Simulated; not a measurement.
# Changing one interface of Ag/SiC/Ag, part 4 of 7

The clean Ag/SiC/Ag junction against two with a changed interface. Both electrodes are Ag fcc(111); the barrier is SiC wurtzite(0001) (whole bilayers). In the first transport cell, after relaxation, the nearest pair of electrode and barrier is Ag–C at 2.20 Å, along the normal, at the lower face and Ag–Si at 2.84 Å, at a slant, at the upper one. Added layers are forced onto the same net, whatever their own spacing. All share a net of side 2.934 Å, which strains the lower electrode by +0.0 % and the barrier by -5.1 %, against typed lattice constants near PBE's. The first steps treat the bulk electrodes alone.

PBE DFT, plane waves, PAW files (the session's first sound run).

So far, transmission at the Fermi level (a spin, zone mean): step 4 (the open system: T(E), inserted clean, atomic planes in the barrier 8) 0.0291; step 5 (conductance on a fine mesh, inserted clean, atomic planes in the barrier 8) 0.0332.

**6. Relaxation, 17 atoms, spin collinear, start atoms**

This step: PBE DFT, plane waves, PAW files.

System of this step: Ag/1 monolayer of Cr/SiC/Ag. The cell holds 17 atoms: 8 Ag, 1 Cr, 4 C and 4 Si. Cell: a = 2.934 Å, b = 2.934 Å, c = 45.424 Å, α = 90.0°, β = 90.0°, γ = 120.0°. Vacuum lies along c.

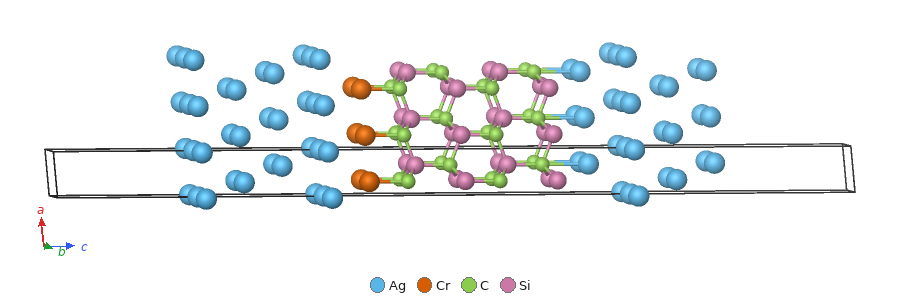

The cell of this step (silver blue, chromium orange, carbon green, silicon pink). 3×2×1 cells are drawn. Some periodic images of atoms are drawn too.

The new interface needs a relaxation of its own, since bond lengths at the faces set the dipole and the overlap. A short slab in vacuum serves: only the barrier and the layers next to it are taken over, and later cells can add or drop layers in the barrier's middle. The dipole correction removes the field that unlike faces would set up across the vacuum.

Contents of input.yaml:

```yaml
crystal:
  lattice:
    - [2.934, 0.0, 0.0]
    - [-1.467, 2.5409185347, 0.0]
    - [0.0, 0.0, 45.4242360392]
  atoms:
    - { symbol: Ag, position: [0.0, 0.0, 0.1761174364] }
    - { symbol: Ag, position: [0.33333333, 0.66666667, 0.2288708931] }
    - { symbol: Ag, position: [0.66666667, 0.33333333, 0.2816243499] }
    - { symbol: Ag, position: [0.0, 0.0, 0.3343778066] }
    - { symbol: Cr, position: [0.33333333, 0.66666667, 0.3859252998], spin: 3.0 }
    - { symbol: C, position: [0.33333333, 0.66666667, 0.4343575948] }
    - { symbol: Si, position: [0.66666667, 0.33333333, 0.4485713343] }
    - { symbol: C, position: [0.66666667, 0.33333333, 0.4921370235] }
    - { symbol: Si, position: [0.33333333, 0.66666667, 0.506350763] }
    - { symbol: C, position: [0.33333333, 0.66666667, 0.5499164522] }
    - { symbol: Si, position: [0.66666667, 0.33333333, 0.5641301917] }
    - { symbol: C, position: [0.66666667, 0.33333333, 0.6076958809] }
    - { symbol: Si, position: [0.33333333, 0.66666667, 0.6219096204] }
    - { symbol: Ag, position: [0.66666667, 0.33333333, 0.6656221934] }
    - { symbol: Ag, position: [0.0, 0.0, 0.7183756501] }
    - { symbol: Ag, position: [0.33333333, 0.66666667, 0.7711291069] }
    - { symbol: Ag, position: [0.66666667, 0.33333333, 0.8238825636] }
magnetization:
  spin_polarized: true
kpoints:
  mp_grid: { grid: [12, 12, 1] }
scf:
  occupations: { method: fermi_dirac, width: 0.1 }
  max_iter: 150
hamiltonian:
  xc: pbe
efield:
  axis: 3
  dipole_correction: true
relax:
  f_tol: 0.04
  max_steps: 60
output:
  forces: true
```

Command:

```
$ dft run input.yaml --threads 4 --pin off --max-ram 12288MiB --backend cpu --events-out ev --progress --plain --runs-dir out
```

Numbers of over 12 decimals in the logs are rounded to 6 here.

What it wrote:

```text
[...]
Crystal: 17 atoms, lattice volume = 338.640 Å³
Basis set: ecut = 420 eV, 6535 PW (Γ), exchange–correlation on 40×40×640 points (8 copies of the dense FFT grid, shifted against one another)
Bands: 121, of which v1, the nominal top of the filled ones, is band 99 counted from 1 (98 counted from 0)
Symmetry: 6 space group operations
k-points: 19 of 144 (time reversal used)
[...]
Starting moments: Σ|m| = 3 μB on 1 of 17 sites
[...]
SCF iter   1: F=—  HF=-67660.413401 eV  |F-HF|=—  |Δ(HF+E_count)|=         —  Δρ=5.24e-2 (↑5.24e-2 ↓5.15e-2)  dr2=2.00e2  dr2_m=6.79e-2  M=2.757 μB ∫|m|=2.943 μB  β_m=1.00  ethr=3.10e-3  p=-0.000 e·Å  D=-4.84e-7 V/Å  ΔV_dip=0.00 eV  dr2_dipole=2.32e-1  V_vac-E_F(+/−)=5.46/5.46 eV  ⟨swp⟩=6.9  Hψ=19589  notcnv=0  defer=40
[...]
spin=Collinear: LDOS preconditioning applied to the charge; magnetization (m = ρ↑ − ρ↓) channel mixes plain (no charge-response kernel on spin).
SCF iter   2: F=—  HF=-67650.698501 eV  |F-HF|=—  |Δ(HF+E_count)|=    9.71e0  Δρ=2.73e-2 (↑2.62e-2 ↓2.73e-2)  dr2=6.91e1  dr2_m=3.61e-2  M=2.929 μB ∫|m|=3.054 μB  β_m=0.45  ethr=3.10e-3  p=0.013 e·Å  D=7.01e-3 V/Å  ΔV_dip=-0.32 eV  dr2_dipole=2.81e0  V_vac-E_F(+/−)=4.79/5.11 eV  ⟨swp⟩=3.0  Hψ=8694  notcnv=0  defer=260
density mixer auto → msr1: a metal under ldos (density of states about μ 0.71 of a free-electron gas's, 66 screened modes)
SCF iter   3: F=—  HF=-67646.577542 eV  |F-HF|=—  |Δ(HF+E_count)|=    4.12e0  Δρ=9.58e-3 (↑8.12e-3 ↓9.58e-3)  dr2=1.59e1  dr2_m=8.31e-2  M=3.074 μB ∫|m|=3.185 μB  β_m=0.53  ethr=3.10e-3  p=0.015 e·Å  D=8.05e-3 V/Å  ΔV_dip=-0.37 eV  dr2_dipole=9.54e0  V_vac-E_F(+/−)=4.39/4.75 eV  ⟨swp⟩=3.0  Hψ=8612  notcnv=0  defer=268
[...]
SCF iter  12: F=-67645.983531 eV  HF=-67645.983542 eV  |F-HF|=1.06e-5  |Δ(HF+E_count)|=   4.22e-8  Δρ=2.27e-5 (↑1.81e-5 ↓2.27e-5)  dr2=1.26e-5  dr2_m=6.41e-7  M=3.292 μB ∫|m|=3.694 μB  ethr=2.02e-8  p=-0.001 e·Å  D=-7.14e-4 V/Å  ΔV_dip=0.03 eV  dr2_dipole=1.54e-6  V_vac-E_F(+/−)=4.46/4.42 eV  ⟨swp⟩=2.9  Hψ=17038  notcnv=0
WARN: efield: at this solve's end the planar-averaged density reaches 1.20e-5 e/Å³ inside the ramp window [0.9280, 0.0720] (bound 1e-5 e/Å³), and -3.79e-6 e/Å³ on another of its planes; by the running means of the window's planes the mean density over a ramp is at most 1.08e-5 e/Å³, which is held to the bound (the quickstart, § The vacuum guard, A window that rings); the window's nearer edge stands 4.73 Å from this s [...]
SCF 1 converged in 12 iterations: F = -67645.983531 eV  dr2 = 1.26e-5
[...]
relax step   1: F+E_penalty+E_count = -67645.98353144 eV  Δ(F+E_penalty+E_count) = +0.000e0 eV  max|allowed force component| = 1.627e0 eV/Å  Δτ_max = 0.0000 Å  (12 SCF iters, dr2 threshold 4.00e-5 eV, accepted)
[...]
Starting moments: Σ|m| = 3 μB on 1 of 17 sites; this step starts from the density that it was given
[...]
SCF iter   1: F=—  HF=-67646.763362 eV  |F-HF|=—  |Δ(HF+E_count)|=         —  Δρ=1.14e-2 (↑1.14e-2 ↓9.95e-3)  dr2=1.43e0  dr2_m=1.11e-1  M=2.991 μB ∫|m|=3.325 μB  β_m=1.00  ethr=7.23e-4  p=-0.001 e·Å  D=-7.17e-4 V/Å  ΔV_dip=0.03 eV  dr2_dipole=2.15e-1  V_vac-E_F(+/−)=4.46/4.42 eV  ⟨swp⟩=1.1  Hψ=18836  notcnv=0  defer=338
efield: sawtooth ramp at fractional position 0.9525 (placed anew in the vacuum of the place that an earlier solve handed on: the zero of the levels moves with the ramp), width 0.1000; the density the first Hamiltonian is built on has a dipole p = -0.001 e·Å; the dipole correction subtracts the counter field D = -7.17e-4 V/Å, which shifts the + side's vacuum level by +0.03 eV against the − side's; the planar-averaged density in the ramp window peaks in size at 9.0e-6 e/Å³
[...]
SCF iter   2: F=—  HF=-67646.516889 eV  |F-HF|=—  |Δ(HF+E_count)|=         —  Δρ=6.06e-3 (↑6.06e-3 ↓5.26e-3)  dr2=5.31e-1  dr2_m=1.93e-2  M=2.820 μB ∫|m|=3.139 μB  β_m=0.30  ethr=7.22e-4  p=0.000 e·Å  D=2.39e-4 V/Å  ΔV_dip=-0.01 eV  dr2_dipole=1.83e-1  V_vac-E_F(+/−)=4.45/4.46 eV  ⟨swp⟩=2.0  Hψ=7233  notcnv=0  defer=353
[...]
SCF iter   8: F=-67646.414367 eV  HF=-67646.414369 eV  |F-HF|=2.46e-6  |Δ(HF+E_count)|=   2.45e-5  Δρ=1.82e-5 (↑1.82e-5 ↓1.45e-5)  dr2=3.47e-6  dr2_m=2.27e-7  M=2.985 μB ∫|m|=3.290 μB  ethr=4.43e-8  p=-0.001 e·Å  D=-5.43e-4 V/Å  ΔV_dip=0.02 eV  dr2_dipole=1.08e-7  V_vac-E_F(+/−)=4.43/4.41 eV  ⟨swp⟩=2.8  Hψ=16152  notcnv=0
SCF 2 converged in 8 iterations: F = -67646.414367 eV  dr2 = 3.47e-6
relax step   2: F+E_penalty+E_count = -67646.41436686 eV  Δ(F+E_penalty+E_count) = -4.308e-1 eV  max|allowed force component| = 7.266e-1 eV/Å  Δτ_max = 0.1817 Å  (8 SCF iters, dr2 threshold 1.00e-4 eV, accepted)
SCF iter   1: F=—  HF=-67646.468092 eV  |F-HF|=—  |Δ(HF+E_count)|=         —  Δρ=8.11e-3 (↑8.11e-3 ↓7.21e-3)  dr2=7.33e-1  dr2_m=3.83e-2  M=2.750 μB ∫|m|=3.103 μB  β_m=1.00  ethr=1.77e-3  p=-0.001 e·Å  D=-5.43e-4 V/Å  ΔV_dip=0.02 eV  dr2_dipole=2.80e-2  V_vac-E_F(+/−)=4.45/4.42 eV  ⟨swp⟩=4.6  Hψ=11283  notcnv=0  defer=258
[...]
SCF iter  10: F=-67646.211152 eV  HF=-67646.211154 eV  |F-HF|=1.58e-6  |Δ(HF+E_count)|=   3.20e-7  Δρ=9.72e-6 (↑9.72e-6 ↓4.91e-6)  dr2=1.28e-6  dr2_m=9.32e-8  M=2.737 μB ∫|m|=3.096 μB  ethr=6.44e-10  p=-0.001 e·Å  D=-6.73e-4 V/Å  ΔV_dip=0.03 eV  dr2_dipole=3.85e-7  V_vac-E_F(+/−)=4.44/4.41 eV  ⟨swp⟩=1.1  Hψ=13064  notcnv=0
SCF 3 converged in 10 iterations: F = -67646.211152 eV  dr2 = 1.28e-6
relax step   3: F+E_penalty+E_count = -67646.21115205 eV  Δ(F+E_penalty+E_count) = +2.032e-1 eV  max|allowed force component| = 2.427e0 eV/Å  Δτ_max = 0.1327 Å  (10 SCF iters, dr2 threshold 3.30e-5 eV, rejected (line search))
[...]
relax step   4: F+E_penalty+E_count = -67646.50237216 eV  Δ(F+E_penalty+E_count) = -8.801e-2 eV  max|allowed force component| = 2.210e-1 eV/Å  Δτ_max = 0.0650 Å  (10 SCF iters, accepted)
[...]
relax step   5: F+E_penalty+E_count = -67646.50669499 eV  Δ(F+E_penalty+E_count) = -4.323e-3 eV  max|allowed force component| = 7.056e-2 eV/Å  Δτ_max = 0.0486 Å  (9 SCF iters, dr2 threshold 4.52e-6 eV, accepted)
SCF iter   1: F=—  HF=-67646.507774 eV  |F-HF|=—  |Δ(HF+E_count)|=         —  Δρ=4.49e-4 (↑4.49e-4 ↓3.91e-4)  dr2=3.65e-3  dr2_m=1.70e-4  M=2.773 μB ∫|m|=3.073 μB  β_m=1.00  ethr=1.23e-5  p=-0.002 e·Å  D=-8.79e-4 V/Å  ΔV_dip=0.04 eV  dr2_dipole=3.02e-4  V_vac-E_F(+/−)=4.45/4.41 eV  ⟨swp⟩=2.1  Hψ=8526  notcnv=0  defer=340
[...]
SCF iter  13: F=-67646.507282 eV  HF=-67646.507282 eV  |F-HF|=6.16e-9  |Δ(HF+E_count)|=  5.53e-10  Δρ=2.82e-7 (↑2.82e-7 ↓7.30e-8)  dr2=4.73e-9  dr2_m=4.77e-11  M=2.779 μB ∫|m|=3.077 μB  ethr=5.71e-12  p=-0.002 e·Å  D=-8.72e-4 V/Å  ΔV_dip=0.04 eV  dr2_dipole=1.53e-9  V_vac-E_F(+/−)=4.45/4.41 eV  ⟨swp⟩=2.0  Hψ=8201  notcnv=0
SCF 6 converged in 13 iterations: F = -67646.507282 eV  dr2 = 4.73e-9
relax step   6: F+E_penalty+E_count = -67646.50728197 eV  Δ(F+E_penalty+E_count) = -5.870e-4 eV  max|allowed force component| = 1.774e-2 eV/Å  Δτ_max = 0.0091 Å  (13 SCF iters, accepted)
SCF converged after 13 iterations
Magnetization: 2.7793 μB (100.3897 up, 97.6103 down)
Absolute magnetization: 3.0807 μB (∫|ρ↑−ρ↓|, with the PAW one-centre terms)
[...]
Per-site moments (μB) at R_I (Å): [(-0.00657378, 1.205763), (-0.00100893, 1.201543), (0.000109498, 1.201543), (0.018310, 1.174709), (2.108634, 0.809268), (-0.068156, 0.749395), (0.010568, 0.749395), (0.0014479, 0.751191), (-0.000162013, 0.751191), (0.000697313, 0.751429), (6.318719162400711e-5, 0.751429), (-0.000138597, 0.757126), (-0.00010237, 0.757126), (-0.000172634, 1.170878), (-3.004272170334966e-5, 1.203314), (-0.000108791, 1.203314), (-5.2156734319543973e-5, 1.204683)]
Free energy (F): -67646.507282 eV
[...]
Internal energy: -67646.318846 eV  (E = F + TS)
E sigma→0 (E₀):  -67646.413064 eV
Entropy (-TS):   -0.188436 eV (-11.084 meV/atom)
Fermi energy:    8.735817 eV
Dipole field:    D = -0.000912 V/Å  (p = -0.001707 e·Å, saw-weighted, corrected)
Work function:   Φ+ = 4.4465 eV   Φ− = 4.4050 eV
[...]
--- Forces (eV/Å), atoms counted from 1 ---
  atom   1  Ag     0.00000000     0.00000000    -0.00038753
  atom   2  Ag    -0.00000000    -0.00000000    -0.00049014
  atom   3  Ag    -0.00000000    -0.00000000    -0.00060309
  atom   4  Ag    -0.00000000    -0.00000000    -0.00059991
  atom   5  Cr    -0.00000000    -0.00000000     0.00019999
  atom   6  C     -0.00000000    -0.00000000    -0.00761272
  atom   7  Si     0.00000000     0.00000000     0.00907304
  atom   8  C      0.00000000     0.00000000    -0.00981295
  atom   9  Si    -0.00000000    -0.00000000     0.01131535
  atom  10  C      0.00000000    -0.00000000     0.00236485
  atom  11  Si     0.00000000     0.00000000    -0.00190847
  atom  12  C      0.00000000     0.00000000     0.01707847
  atom  13  Si    -0.00000000    -0.00000000    -0.01774135
  atom  14  Ag    -0.00000000    -0.00000000    -0.00101185
  atom  15  Ag     0.00000000     0.00000000    -0.00048916
  atom  16  Ag    -0.00000000    -0.00000000     0.00045903
  atom  17  Ag    -0.00000000    -0.00000000     0.00017387
  max |Σ_I F_I| component: 7.44e-6 eV/Å
--- Relaxed structure (6 steps of the walk, 5 accepted, 0 SCFs on fresh bases) ---
  F+E_penalty+E_count = -67646.50728197 eV   max|allowed force component| = 1.774e-2 eV/Å
  atoms:
    - { symbol: Ag, position: [8.830453555189836e-18, 0, 0.181255] }
    - { symbol: Ag, position: [0.333333, 0.666667, 0.233698] }
    - { symbol: Ag, position: [0.666667, 0.333333, 0.285865] }
    - { symbol: Ag, position: [7.247518151567237e-18, 0, 0.338594] }
    - { symbol: Cr, position: [0.333333, 0.666667, 0.388990] }
    - { symbol: C, position: [0.333333, 0.666667, 0.432180] }
    - { symbol: Si, position: [0.666667, 0.333333, 0.446633] }
    - { symbol: C, position: [0.666667, 0.333333, 0.488599] }
    - { symbol: Si, position: [0.333333, 0.666667, 0.503315] }
    - { symbol: C, position: [0.333333, 0.666667, 0.545091] }
    - { symbol: Si, position: [0.666667, 0.333333, 0.559842] }
    - { symbol: C, position: [0.666667, 0.333333, 0.601717] }
    - { symbol: Si, position: [0.333333, 0.666667, 0.617276] }
    - { symbol: Ag, position: [0.666667, 0.333333, 0.667417] }
    - { symbol: Ag, position: [4.8459159389992556e-18, 0, 0.721195] }
    - { symbol: Ag, position: [0.333333, 0.666667, 0.773478] }
    - { symbol: Ag, position: [0.666667, 0.333333, 0.825850] }
```

It took 6.1 min on 4 threads of Arm Neoverse V1, shared host; peak memory 1.9 GiB.

Step by step:

```
step  energy less that of the first step (eV)  largest force component (eV/Å)
   1                                   0.0000                          1.6274
   2                                  -0.4308                          0.7266
   3                                  -0.2276                          2.4267
   4                                  -0.5188                          0.2210
   5                                  -0.5232                          0.0706
   6                                  -0.5238                          0.0177
```

Relaxation step 3 was tried and not accepted.

The run keeps the 6 symmetry operations that it works with, so distortions that break them were not tested.

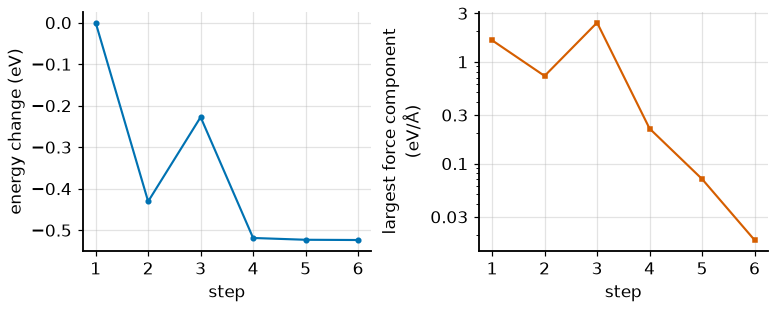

Energy and largest force along the relaxation.

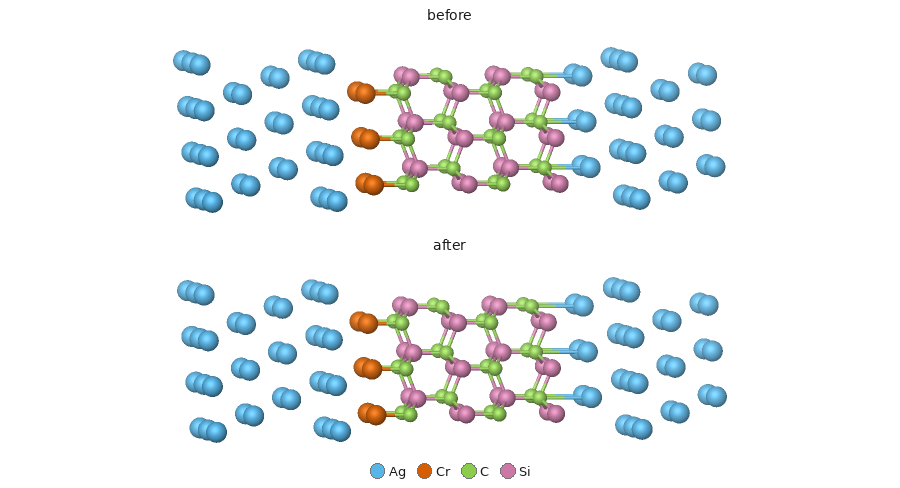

The structure before and after the relaxation, drawn at the same scale.

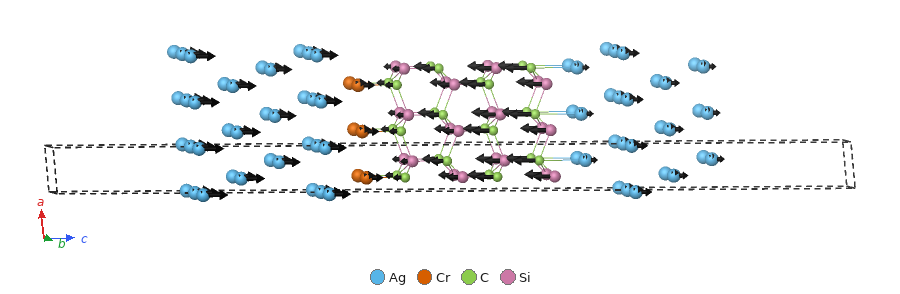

Displacements in the relaxation, exaggerated; the longest in the cell stands for 0.27 Å. 3×2×1 cells are drawn. Some periodic images of atoms are drawn too.

The atoms that moved most (Å):

| atom | dx | dy | dz | length |
| --- | --- | --- | --- | --- |
| C12 | 0.000 | 0.000 | -0.272 | 0.272 |
| Ag1 | 0.000 | 0.000 | 0.233 | 0.233 |
| Ag2 | 0.000 | 0.000 | 0.219 | 0.219 |
| C10 | 0.000 | 0.000 | -0.219 | 0.219 |
| Si13 | 0.000 | 0.000 | -0.210 | 0.210 |
| Si11 | 0.000 | 0.000 | -0.195 | 0.195 |
| Ag3 | 0.000 | 0.000 | 0.193 | 0.193 |
| Ag4 | 0.000 | 0.000 | 0.192 | 0.192 |

This step gave:

```
free energy            : -67646.5073 eV
Fermi energy           : 8.736 eV
magnetization          : 2.779 μB
absolute magnetization : 3.081 μB
```

The largest force component on a free atom ends at 0.018 eV/Å. At one or more of this run's solves the program warned of density in the dipole ramp over its bound, where dipole, forces and levels can be off.

[end of part 4 of 7]

[Logs are printed without paths, hosts, clocks, repeated set-up lines and the standing remarks that a program may print on its own settings, such as how far it seeks lower states.]

[Hosts, paths, dates, database ids (printed as entryN), source tags and the programs' standing remarks are cut or masked in the printed files.]
